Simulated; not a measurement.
A series of calculations on BNH4Cl2

**1. Relaxation**

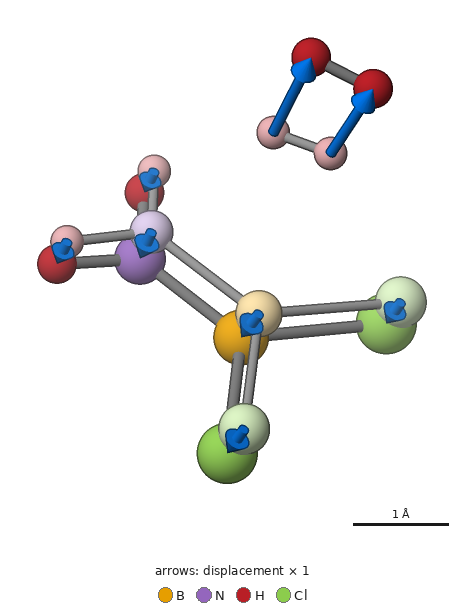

A relaxation of BNH₄Cl₂. The starting structure is drawn faded, the final one solid; blue arrows show the displacements, at their true length. The two geometries are superimposed by the best rigid fit.

The picture is a ball-and-stick view, seen at a tilt.

The run was meant to prepare an end point of a later path (reaction) calculation, from a guessed geometry; whether the relaxed structure still is that end point isn't judged here.

All numbers below come from RHF/def2-SVP.

Input file:
```yaml
crystal:
  periodic: [false, false, false]
  atoms:
    - { symbol: B, position_ang: [0.002594, -0.194671, 0.252555] }
    - { symbol: "N", position_ang: [0.020628, -0.275617, 1.707792] }
    - { symbol: H, position_ang: [-0.793515, -0.52332, 2.230995] }
    - { symbol: H, position_ang: [0.869945, -0.215406, 2.230316] }
    - { symbol: Cl, position_ang: [1.503608, 0.103417, -0.630849] }
    - { symbol: Cl, position_ang: [-1.506389, -0.47424, -0.624329] }
    - { symbol: H, position_ang: [-0.477002, 2.154711, 0.457087] }
    - { symbol: H, position_ang: [-0.41027, 1.878927, 1.106832] }
basis:
  gaussian: { orbitals: def2-SVP }
hamiltonian:
  xc: hf
relax:
  f_tol: 0.03
  max_steps: 50
output:
  orbitals: {}
```

Run as
```bash
dft run input.yaml --threads 1 --pin off --max-ram 2048MiB --backend cpu --events-out ev --progress --plain --runs-dir out
```

**Which element moves most?**

Hydrogen: up to 1.19 Å, against 0.42 Å for boron.

**What happened in the run?**

The energy falls by 10.8 kcal/mol in 13 geometry steps. The largest force component goes from 2.7 to 0.017 eV/Å. The largest move after the best rigid fit is that of H8, 1.19 Å. Largest moves by element: H 1.19 Å, B 0.42 Å, Cl 0.41 Å, N 0.40 Å. Some distances before and after: B1–N2 1.458 → 1.382 Å, H7–H8 0.709 → 0.747 Å, B1–Cl5 1.767 → 1.775 Å.

Limits of the set-up: the start holds two separate molecules, 2.3 Å apart at their closest, whose relative position is a soft coordinate and is computed without a dispersion correction; Hartree-Fock leaves out electron correlation.

**2. Relaxation**

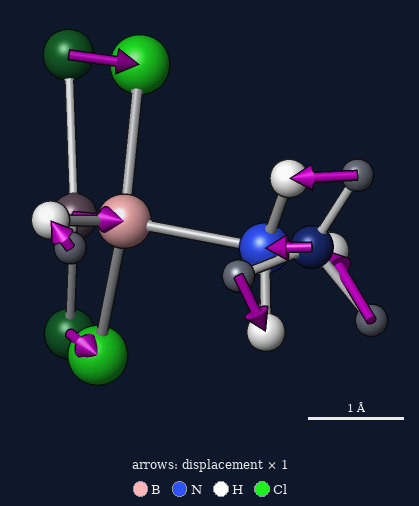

A relaxation of BNH4Cl2. The starting structure is drawn faded, the final one solid; purple arrows show the displacements, at their true length. The two geometries are superimposed by the best rigid fit.

The picture is a ball-and-stick view, seen at a tilt.

The run was meant to prepare an end point of a later path (reaction) calculation, from a guessed geometry; whether the relaxed structure still is that end point isn't judged here.

Computed with RHF/def2-SVP.

Input
```yaml
crystal:
  periodic: [false, false, false]
  atoms:
    - { symbol: B, position_ang: [-0.102141, 0.481381, -0.5643] }
    - { symbol: "N", position_ang: [-0.071229, 0.067845, 2.147941] }
    - { symbol: H, position_ang: [-0.820382, -0.280252, 2.720523] }
    - { symbol: H, position_ang: [0.782439, 0.087595, 2.67861] }
    - { symbol: Cl, position_ang: [1.480703, -0.06223, -1.090381] }
    - { symbol: Cl, position_ang: [-1.554929, -0.363481, -1.070325] }
    - { symbol: H, position_ang: [-0.207744, 1.496333, 0.046707] }
    - { symbol: H, position_ang: [-0.297117, 1.02661, 1.861625] }
basis:
  gaussian: { orbitals: def2-SVP }
hamiltonian:
  xc: hf
relax:
  f_tol: 0.03
  max_steps: 50
```

Launched with:
```bash
dft run input.yaml --threads 1 --pin off --max-ram 2048MiB --backend cpu --events-out ev --progress --plain --runs-dir out
```

Q: What did the optimiser do to the structure, and how much energy did it gain?

A: The largest move after the best rigid fit is that of H3, 1.10 Å. By element the largest moves are H 1.10 Å, Cl 0.76 Å, B 0.64 Å, N 0.51 Å. Near-neighbour distances that change, for instance: B1–N2 2.744 → 1.629 Å, B1–Cl5 1.754 → 1.854 Å, B1–Cl6 1.755 → 1.853 Å, N2–H8 1.026 → 1.009 Å. New bonds form, among them: B1–N2 (2.74 → 1.63 Å). Among the angles between lasting bonds that change: Cl5–B1–H7 119.9° → 113.0°, Cl5–B1–Cl6 120.7° → 114.1°, Cl6–B1–H7 119.0° → 113.0°. After 16 accepted moves (17 points after the start) the energy has fallen by 1.049 eV. Largest force component: 1 eV/Å at the start, 0.012 eV/Å at the end. The line search rejected the trial step at point 11 of the run, counted from 0. The run took 24 s on 1 thread of Arm Neoverse V2, on a shared host, peak memory 0.15 GiB.

Limits of the set-up: Hartree-Fock leaves out electron correlation.

**3. Path**

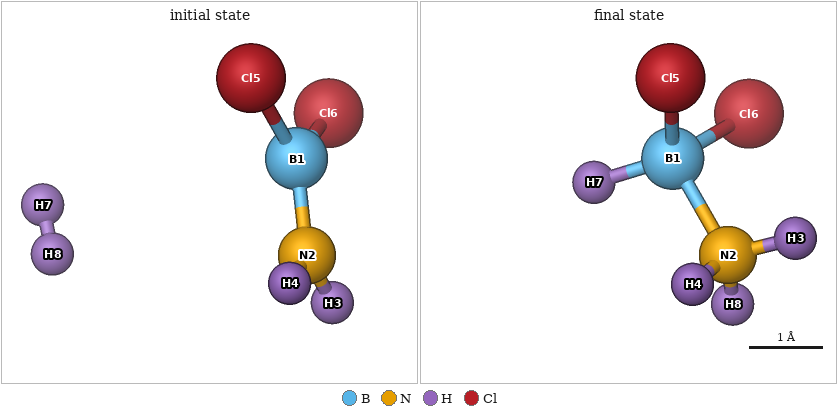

The two relaxed end points of a path for BNH4Cl2, made up at the start of BNH₂Cl₂ and H$_{2}$. Style: ball-and-stick. Shown at a tilt.

Computed with RHF/def2-SVP.

Settings: 9 movable images; climbing image; force threshold 0.03 eV/Å; iteration limit 60.

Start:
```xyz
8

B     0.0890   -0.5999    0.2884
N     0.0996   -0.6620    1.6686
H    -0.7271   -0.8286    2.2038
H     0.9347   -0.5441    2.2038
Cl    1.5923   -0.3022   -0.6077
Cl   -1.4278   -0.8190   -0.6077
H    -0.7352    3.1621    0.4262
H    -0.6159    3.0474    1.1549
```

End:
```xyz
8

B    -0.0322    0.4788    0.0708
N    -0.1458    0.2931    1.6856
H    -0.3152   -0.6766    1.9103
H     0.7110    0.5774    2.1362
Cl    1.4112   -0.5794   -0.4113
Cl   -1.6614   -0.1246   -0.5750
H     0.1515    1.6443   -0.1390
H    -0.9094    0.8409    2.0529
```

> What barrier does the band find between them, and by what path?

Forward barrier 236.7 kJ/mol, backward barrier 240.7 kJ/mol, with image 5 at the top; the reaction energy is −4.0 kJ/mol. Breaking: H7–H8 (0.75 → 0.99 at the top → 2.56 Å). Forming: B1–H7 (3.85 → 1.38 at the top → 1.20 Å), N2–H8 (3.81 → 1.36 at the top → 1.01 Å). The band converged in 15 iterations. The largest component of the band force went from 6.2 to 0.027 eV/Å. The climbing image converged on the top of the path. Its vibrational analysis gives one imaginary mode (1852i cm⁻¹), as a transition state must have.

Energies of the converged images:

| image | path (Å) | E (kJ/mol) |
| --- | --- | --- |
| 0 | 0.00 | 0.0 |
| 1 | 0.58 | 0.5 |
| 2 | 1.16 | 4.5 |
| 3 | 1.75 | 23.7 |
| 4 | 2.33 | 105.7 |
| 5 | 2.91 | 236.7 |
| 6 | 3.40 | 93.4 |
| 7 | 3.90 | 12.6 |
| 8 | 4.39 | 3.0 |
| 9 | 4.89 | -1.5 |
| 10 | 5.38 | -4.0 |

The geometry at the top of the path:

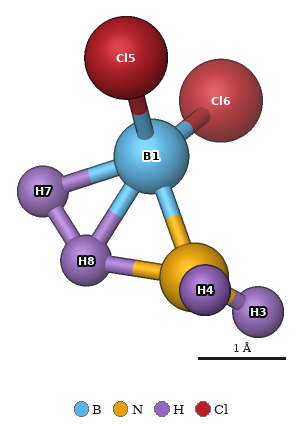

Limits of the set-up: the start holds two separate molecules, 3.8 Å apart at their closest, whose relative position is a soft coordinate and is computed without a dispersion correction; Hartree-Fock leaves out electron correlation.

The run took 2.4 min on 1 thread of Arm Neoverse V2, on a shared host, peak memory 0.15 GiB.
